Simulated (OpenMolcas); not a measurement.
# RI-MP2/ANO-RCC-VDZ (DKH2, RICD fitting) run of C4H6S (2,3-dihydrothiophene)

Aim: the energy change on altering one bond length of C4H6S (2,3-dihydrothiophene) at RI-MP2/ANO-RCC-VDZ (DKH2, RICD fitting), from 2 runs. 

The results are computed with OpenMolcas 26.06.

## (1) The system as given

The species is C4H6S (11 atoms), meant as a singlet with charge 0. As SMILES, `C1=CSCC1`. Geometry: relaxed at PBE0-D4/def2-TZVP. This is one conformer, not always the lowest.

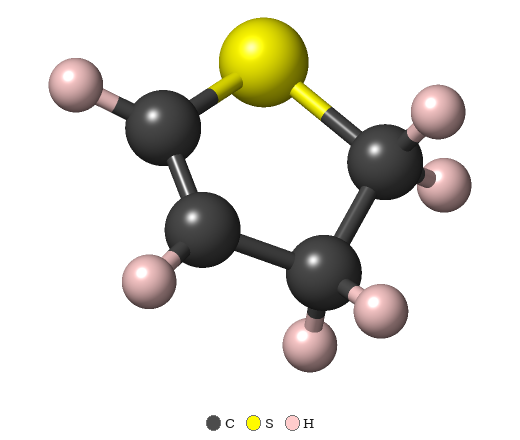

The structure, seen from a chosen angle (carbon dark grey, sulfur yellow, hydrogen pink).

## (2) A single-point energy at RI-MP2/ANO-RCC-VDZ (DKH2, RICD fitting)

mol.xyz

```xyz
11

C      0.280500     1.058200    -0.374100
C      1.266700     0.759000     0.465700
S      1.220700    -0.865500     1.112000
C     -0.478300    -1.076400     0.485100
C     -0.649000    -0.083500    -0.663200
H      0.197200     2.015800    -0.873100
H      2.082600     1.409500     0.751800
H     -0.623300    -2.113100     0.183800
H     -1.164400    -0.846900     1.303500
H     -0.374400    -0.543900    -1.622300
H     -1.692700     0.229900    -0.748800
```

job.input

```
* C4H6S RI-MP2

&GATEWAY
 Coord
 mol.xyz
 Basis
 ANO-RCC-VDZ
 Group
 NoSym
 RICD

&SEWARD

&SCF
 PrOrbitals
 0

&MBPT2
 Frozen
 9
```

Command:

```
$ export MOLCAS_MEM=1860
$ pymolcas job.input > job.log
```

Output:

```text
--- Start Module: gateway ---
[...]
--- Stop Module: gateway /rc=_RC_ALL_IS_WELL_ ---
[...]
      Basis functions           61
[...]
--- Start Module: scf ---
[...]
       Convergence after  11 Iterations
[...]
::    Total SCF energy                               -553.5492841948
[...]
      Total spin, S                                     0.0000000000
[...]
      Total electronic charge=   46.000000
      Total            charge=   -0.000000
[...]
      Dipole Moment (debye):
      Origin of the operator (angstrom)=    0.4938   -0.2282    0.3895
                   X= -1.6045E+00               Y=  8.0047E-01               Z= -1.1964E+00           Total=  2.1556E+00
      Quadrupole Moment (debye*angstrom):
[...]
--- Stop Module: scf /rc=_RC_ALL_IS_WELL_ ---
[...]
--- Start Module: mbpt2 ---
[...]
WARNING!
Default frozen orbitals as non valence orbitals is overwritten by user input.
Default values:   9
[...]
       Reference weight ( Cref**2 )         =        0.85244
::    Total MBPT2 energy                             -553.9574930006
[...]
--- Stop Module: mbpt2 /rc=_RC_ALL_IS_WELL_ ---
[...]
```

It took 3.3 s on 1 thread of Arm Neoverse V1, shared host; peak memory 0.082 GiB.

## (3) The distorted shape

mol.xyz

```xyz
11

C      0.272168     1.153978    -0.424009
C      1.258368     0.854778     0.415791
S      1.212368    -0.769722     1.062091
C     -0.486632    -0.980622     0.435191
C     -0.657332     0.012278    -0.713109
H      0.197200     2.015800    -0.873100
H      2.074268     1.505278     0.701891
H     -0.631632    -2.017322     0.133891
H     -1.172732    -0.751122     1.253591
H     -0.382732    -0.448122    -1.672209
H     -1.701032     0.325678    -0.798709
```

job.inp

```
&GATEWAY
 Coord=mol.xyz
 Basis=ANO-RCC-VDZ
 Group=NoSym
 RICD

&SEWARD

&SCF
 PrOrbitals=0

&MBPT2
 Frozen=9
```

Command:

```
$ export MOLCAS_MEM=1860
$ pymolcas job.inp > job.log
```

Output:

```text
--- Start Module: gateway ---
[...]
--- Stop Module: gateway /rc=_RC_ALL_IS_WELL_ ---
[...]
      Basis functions           61
[...]
--- Start Module: scf ---
[...]
       Convergence after  11 Iterations
[...]
::    Total SCF energy                               -553.5407342905
[...]
      Total spin, S                                     0.0000000000
[...]
      Total electronic charge=   46.000000
      Total            charge=   -0.000000
[...]
      Dipole Moment (debye):
      Origin of the operator (angstrom)=    0.4856   -0.1336    0.3401
                   X= -1.5958E+00               Y=  8.2587E-01               Z= -1.2005E+00           Total=  2.1610E+00
      Quadrupole Moment (debye*angstrom):
[...]
--- Stop Module: scf /rc=_RC_ALL_IS_WELL_ ---
[...]
--- Start Module: mbpt2 ---
[...]
WARNING!
Default frozen orbitals as non valence orbitals is overwritten by user input.
Default values:   9
[...]
       Reference weight ( Cref**2 )         =        0.85375
::    Total MBPT2 energy                             -553.9467325356
[...]
--- Stop Module: mbpt2 /rc=_RC_ALL_IS_WELL_ ---
[...]
```

Run time: 3.6 s. Hardware: 1 thread of Arm Neoverse V1, shared host; peak memory 0.082 GiB.

## (4) What came out

Level: RI-MP2/ANO-RCC-VDZ (DKH2, RICD fitting), 9 core orbitals frozen.

| quantity | value |
| --- | --- |
| first shape: total energy | -553.95749 Eh |
| first shape: dipole moment (mean-field density) | 2.16 D |
| first shape: HOMO energy (Hartree–Fock orbitals) | -8.38 eV |
| first shape: LUMO energy (Hartree–Fock orbitals) | 2.39 eV |
| first shape: HOMO–LUMO gap (Hartree–Fock orbitals) | 10.77 eV |
| first shape: correlation energy (9 core orbitals frozen) | -408.2 mEh |
| distorted shape: total energy | -553.94673 Eh |
| distorted shape: dipole moment (mean-field density) | 2.16 D |
| distorted shape: HOMO energy (Hartree–Fock orbitals) | -8.37 eV |
| distorted shape: LUMO energy (Hartree–Fock orbitals) | 2.38 eV |
| distorted shape: HOMO–LUMO gap (Hartree–Fock orbitals) | 10.76 eV |
| distorted shape: correlation energy (9 core orbitals frozen) | -406.0 mEh |
| energy change with the C1–H6 bond shortened from 1.083 to 0.975 Å | 0.293 eV |

With the C1–H6 bond shortened from 1.083 to 0.975 Å the energy rises by 0.29 eV (28.3 kJ/mol). The first shape isn't relaxed at this level, so the change isn't measured from a minimum. Mulliken charges (distorted shape) of the mean-field density run from -0.37 on C4 to +0.22 on S3.
